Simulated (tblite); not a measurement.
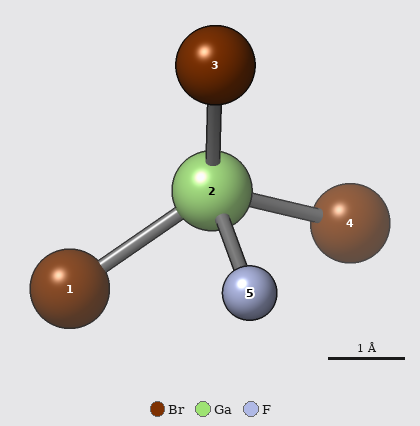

Fig. 1: The starting structure (ball-and-stick view, seen at a tilt; atoms are numbered from 1 in the order of the input). Sticks mark near contacts. Bond lengths as drawn: Br–Ga 2.23 to 2.28 Å and F–Ga 1.92 Å.

**Geometry relaxation, with input and output: GaBr₃F (charge −1)**

- system: GaBr₃F, charge −1, SMILES [F][Ga-]([Br])([Br])[Br]
- method: GFN2-xTB geometry optimisation, gas phase (tblite 0.8.0)

## The input
```
{"job": {"kind": "relax", "xc": "GFN2-xTB", "basis": "xTB"}, "charge": -1, "multiplicity": 1}
Br     0.207900    -2.259200     0.005700
Ga     0.001200     0.015300    -0.033000
Br    -2.033900     0.936300    -0.002200
Br     1.865100     1.326700    -0.062000
F      0.084700    -0.192700     1.869100
```

The first line tells a small driver script what to run in tblite; the rest is the geometry in Å.

Launch command:
```bash
OMP_NUM_THREADS=1 python <driver script> task.json out
```

## Log
```
step      E/eV     max force
  0    -509.33794    1.966
  1    -509.45571    1.727
  2    -509.83190    1.005
  3    -509.86249    0.976
  4    -509.97659    0.643
  5    -510.02599    0.685
  6    -510.06727    0.653
  7    -510.09879    0.696
  8    -510.13126    0.649
  9    -510.15438    0.319
 10    -510.15940    0.117
 11    -510.15987    0.094
 12    -510.16023    0.068
 13    -510.16064    0.050
 14    -510.16102    0.054
 15    -510.16133    0.065
 16    -510.16164    0.066
 17    -510.16191    0.044
 18    -510.16203    0.016
 19    -510.16205    0.006
```

## Trajectory as extended XYZ (Å, eV, eV/Å), 20 frames, from step=0 to step=19
```
5
Properties=species:S:1:pos:R:3:forces:R:3 step=0 energy=-509.33794
Br    0.2079   -2.2592    0.0057    0.0730  -0.9790  -0.9820
Ga    0.0012    0.0153   -0.0330    0.5840  -0.5160   1.8050
Br   -2.0339    0.9363   -0.0022   -1.1450   0.5700  -0.5520
Br    1.8651    1.3267   -0.0620    0.5450   0.4440  -0.5930
F     0.0847   -0.1927    1.8691   -0.0580   0.4810   0.3230
5
Properties=species:S:1:pos:R:3:forces:R:3 step=1 energy=-509.45571
Br    0.2090   -2.2732   -0.0083    0.0630  -0.8510  -0.9140
Ga    0.0095    0.0079   -0.0072    0.3120  -0.3450   1.6630
Br   -2.0503    0.9444   -0.0101   -0.7810   0.4000  -0.5310
Br    1.8729    1.3330   -0.0705    0.4540   0.3740  -0.5660
F     0.0839   -0.1859    1.8737   -0.0480   0.4220   0.3470
5
Properties=species:S:1:pos:R:3:forces:R:3 step=2 energy=-509.83190
Br    0.2157   -2.3626   -0.1037    0.0000   0.0490  -0.4810
Ga    0.0443   -0.0294    0.1667   -0.3220   0.1500   0.0920
Br   -2.1346    0.9874   -0.0655    0.4660  -0.2060  -0.2810
Br    1.9208    1.3724   -0.1295   -0.1490  -0.1060  -0.3300
F     0.0789   -0.1416    1.9095    0.0050   0.1130   0.9990
5
Properties=species:S:1:pos:R:3:forces:R:3 step=3 energy=-509.86249
Br    0.2165   -2.3725   -0.1224   -0.0090   0.1770  -0.4110
Ga    0.0442   -0.0319    0.1885   -0.3010   0.1380  -0.0300
Br   -2.1382    0.9897   -0.0762    0.5200  -0.2360  -0.2430
Br    1.9243    1.3755   -0.1414   -0.2190  -0.1630  -0.2880
F     0.0783   -0.1345    1.9290    0.0080   0.0840   0.9720
5
Properties=species:S:1:pos:R:3:forces:R:3 step=4 energy=-509.97659
Br    0.2189   -2.3992   -0.2072   -0.0420   0.5860  -0.1450
Ga    0.0337   -0.0369    0.2650   -0.1030   0.0120  -0.0430
Br   -2.1310    0.9887   -0.1254    0.5680  -0.2790  -0.1130
Br    1.9267    1.3791   -0.1969   -0.4290  -0.3390  -0.1220
F     0.0767   -0.1054    2.0420    0.0060   0.0200   0.4230
5
Properties=species:S:1:pos:R:3:forces:R:3 step=5 energy=-510.02599
Br    0.2190   -2.3966   -0.2521   -0.0530   0.6820  -0.0390
Ga    0.0227   -0.0364    0.2950    0.0680  -0.0820   0.1580
Br   -2.1090    0.9792   -0.1519    0.4550  -0.2360  -0.0770
Br    1.9160    1.3715   -0.2270   -0.4640  -0.3710  -0.0530
F     0.0763   -0.0915    2.1136   -0.0060   0.0070   0.0100
5
Properties=species:S:1:pos:R:3:forces:R:3 step=6 energy=-510.06727
Br    0.2176   -2.3753   -0.2886   -0.0540   0.6500   0.0210
Ga    0.0118   -0.0350    0.3157    0.2660  -0.1810   0.3960
Br   -2.0743    0.9631   -0.1746    0.2190  -0.1320  -0.0800
Br    1.8939    1.3547   -0.2523   -0.4100  -0.3360  -0.0160
F     0.0761   -0.0812    2.1774   -0.0210   0.0000  -0.3210
5
Properties=species:S:1:pos:R:3:forces:R:3 step=7 energy=-510.09879
Br    0.2152   -2.3432   -0.3127   -0.0430   0.5100   0.0370
Ga    0.0079   -0.0365    0.3340    0.3780  -0.2280   0.5380
Br   -2.0411    0.9469   -0.1918   -0.0210  -0.0240  -0.0990
Br    1.8675    1.3340   -0.2699   -0.2870  -0.2520  -0.0100
F     0.0756   -0.0749    2.2179   -0.0270  -0.0070  -0.4650
5
Properties=species:S:1:pos:R:3:forces:R:3 step=8 energy=-510.13126
Br    0.2120   -2.3010   -0.3345   -0.0180   0.2620   0.0260
Ga    0.0131   -0.0433    0.3642    0.3200  -0.1680   0.5390
Br   -2.0105    0.9311   -0.2103   -0.1810   0.0480  -0.0970
Br    1.8359    1.3086   -0.2867   -0.0980  -0.1220  -0.0190
F     0.0746   -0.0691    2.2448   -0.0220  -0.0190  -0.4500
5
Properties=species:S:1:pos:R:3:forces:R:3 step=9 energy=-510.15438
Br    0.2095   -2.2670   -0.3504    0.0060   0.0250   0.0040
Ga    0.0259   -0.0537    0.4029    0.0780   0.0030   0.3090
Br   -1.9961    0.9226   -0.2260   -0.1330   0.0220  -0.0420
Br    1.8126    1.2888   -0.2995    0.0560  -0.0150  -0.0270
F     0.0732   -0.0644    2.2507   -0.0070  -0.0340  -0.2440
5
Properties=species:S:1:pos:R:3:forces:R:3 step=10 energy=-510.15940
Br    0.2092   -2.2622   -0.3526    0.0100  -0.0050   0.0050
Ga    0.0325   -0.0574    0.4199   -0.0470   0.0800   0.0720
Br   -2.0004    0.9235   -0.2294   -0.0260  -0.0280  -0.0020
Br    1.8111    1.2862   -0.3018    0.0620  -0.0100  -0.0190
F     0.0726   -0.0638    2.2415    0.0010  -0.0370  -0.0560
5
Properties=species:S:1:pos:R:3:forces:R:3 step=11 energy=-510.15987
Br    0.2095   -2.2643   -0.3500    0.0080   0.0140   0.0070
Ga    0.0325   -0.0562    0.4197   -0.0510   0.0750   0.0230
Br   -2.0038    0.9244   -0.2278   -0.0070  -0.0350   0.0000
Br    1.8141    1.2875   -0.3004    0.0470  -0.0190  -0.0180
F     0.0727   -0.0651    2.2359    0.0020  -0.0350  -0.0120
5
Properties=species:S:1:pos:R:3:forces:R:3 step=12 energy=-510.16023
Br    0.2099   -2.2653   -0.3473    0.0060   0.0310   0.0070
Ga    0.0314   -0.0537    0.4188   -0.0360   0.0570  -0.0050
Br   -2.0061    0.9242   -0.2261   -0.0060  -0.0320  -0.0030
Br    1.8171    1.2881   -0.2992    0.0340  -0.0240  -0.0170
F     0.0728   -0.0670    2.2314    0.0020  -0.0310   0.0180
5
Properties=species:S:1:pos:R:3:forces:R:3 step=13 energy=-510.16064
Br    0.2103   -2.2643   -0.3452    0.0040   0.0450   0.0090
Ga    0.0293   -0.0496    0.4187   -0.0050   0.0250  -0.0280
Br   -2.0076    0.9227   -0.2252   -0.0220  -0.0190  -0.0090
Br    1.8202    1.2872   -0.2991    0.0230  -0.0260  -0.0140
F     0.0729   -0.0696    2.2283    0.0010  -0.0250   0.0430
5
Properties=species:S:1:pos:R:3:forces:R:3 step=14 energy=-510.16102
Br    0.2108   -2.2609   -0.3447    0.0020   0.0480   0.0100
Ga    0.0269   -0.0452    0.4202    0.0280  -0.0070  -0.0360
Br   -2.0081    0.9199   -0.2258   -0.0460  -0.0020  -0.0150
Br    1.8224    1.2847   -0.3006    0.0160  -0.0220  -0.0110
F     0.0730   -0.0722    2.2285   -0.0010  -0.0180   0.0510
5
Properties=species:S:1:pos:R:3:forces:R:3 step=15 energy=-510.16133
Br    0.2111   -2.2562   -0.3454    0.0020   0.0400   0.0100
Ga    0.0254   -0.0416    0.4223    0.0480  -0.0260  -0.0310
Br   -2.0084    0.9171   -0.2276   -0.0620   0.0120  -0.0160
Br    1.8239    1.2815   -0.3031    0.0140  -0.0150  -0.0070
F     0.0731   -0.0744    2.2314   -0.0020  -0.0120   0.0430
5
Properties=species:S:1:pos:R:3:forces:R:3 step=16 energy=-510.16164
Br    0.2115   -2.2508   -0.3463    0.0020   0.0240   0.0080
Ga    0.0248   -0.0386    0.4243    0.0500  -0.0300  -0.0170
Br   -2.0099    0.9144   -0.2298   -0.0620   0.0190  -0.0120
Br    1.8257    1.2780   -0.3060    0.0130  -0.0070  -0.0020
F     0.0731   -0.0767    2.2353   -0.0030  -0.0050   0.0240
5
Properties=species:S:1:pos:R:3:forces:R:3 step=17 energy=-510.16191
Br    0.2120   -2.2463   -0.3463    0.0030   0.0050   0.0030
Ga    0.0252   -0.0364    0.4251    0.0330  -0.0200  -0.0030
Br   -2.0133    0.9128   -0.2316   -0.0410   0.0150  -0.0040
Br    1.8282    1.2753   -0.3081    0.0100  -0.0020   0.0010
F     0.0730   -0.0790    2.2384   -0.0040   0.0010   0.0030
5
Properties=species:S:1:pos:R:3:forces:R:3 step=18 energy=-510.16203
Br    0.2123   -2.2452   -0.3452    0.0030  -0.0030  -0.0010
Ga    0.0261   -0.0357    0.4243    0.0100  -0.0060   0.0030
Br   -2.0166    0.9129   -0.2318   -0.0140   0.0060   0.0030
Br    1.8304    1.2747   -0.3083    0.0050  -0.0010   0.0010
F     0.0729   -0.0803    2.2385   -0.0040   0.0040  -0.0060
5
Properties=species:S:1:pos:R:3:forces:R:3 step=19 energy=-510.16205
Br    0.2124   -2.2460   -0.3444    0.0030  -0.0020  -0.0030
Ga    0.0266   -0.0359    0.4233    0.0010   0.0000   0.0010
Br   -2.0180    0.9135   -0.2312   -0.0020   0.0000   0.0050
Br    1.8312    1.2752   -0.3076    0.0020  -0.0030   0.0010
F     0.0729   -0.0805    2.2374   -0.0040   0.0040  -0.0030
```

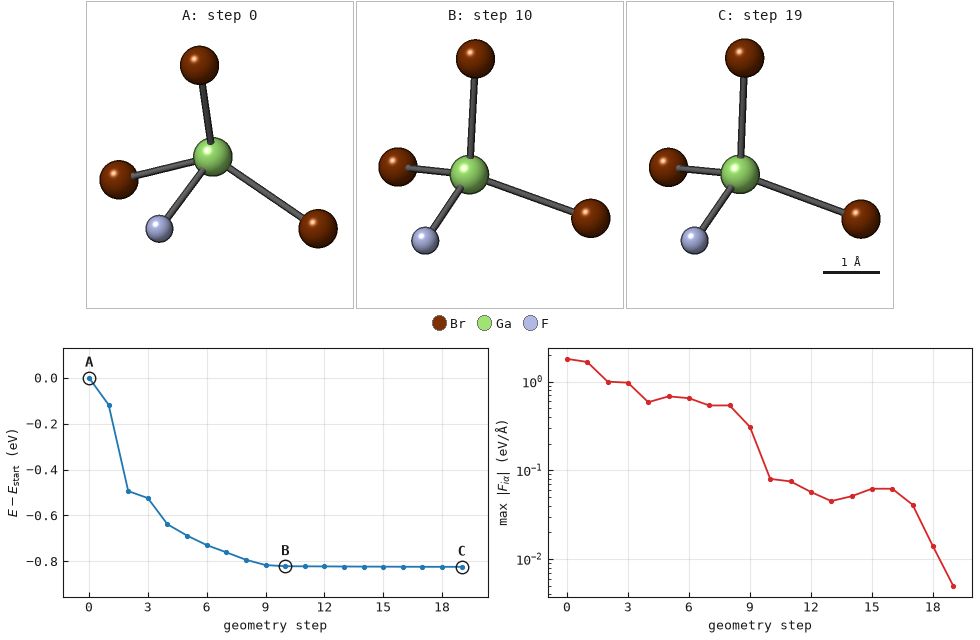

Fig. 2: Frames of the relaxation (ball-and-stick view, seen at a tilt) above the curves, on which the letters mark them (steps are counted from 0).

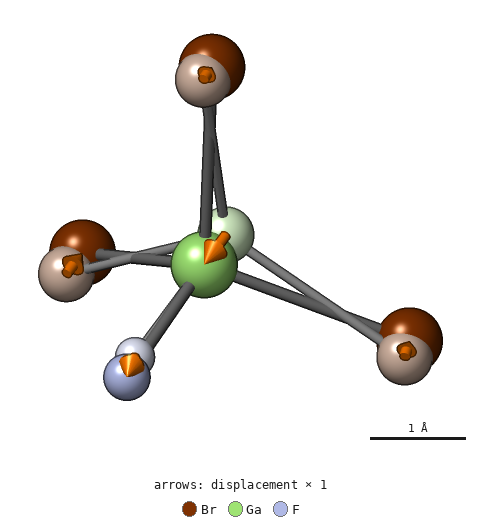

Fig. 3: Start (faint) and end (solid) with the displacements as orange arrows, at true length (ball-and-stick view, seen at a tilt). The two geometries are laid on each other by the best rigid fit. After 19 geometry steps the energy has fallen by 0.824 eV. Largest force component: 1.8 eV/Å at the start, 0.005 eV/Å at the end. The atom that moves furthest after the best rigid fit is Ga2 (0.46 Å). Largest moves by element: Ga 0.46 Å, F 0.38 Å, Br 0.36 Å. Among the contacts that change: Ga2–Br3 2.234 → 2.347 Å, Ga2–F5 1.915 → 1.815 Å, Br1–Ga2 2.284 → 2.347 Å. Among the angles that change: Br1–Ga2–F5 82.6° → 107.6°, Br4–Ga2–F5 92.3° → 107.8°, Br3–Ga2–F5 94.1° → 108.1°. (Atoms are counted from 1 in the order of the input.)

## Key numbers

```csv
quantity,value
outcome,converged
total energy,−510.1621 eV
hardware,"1 CPU thread, shared host"
peak memory,0.36 GiB
```

The GFN2-xTB geometry optimisation behind this (5 atoms in its input) took 0.24 s (wall time) on one thread of Arm Neoverse V1. The machine was shared, so the time is rough.
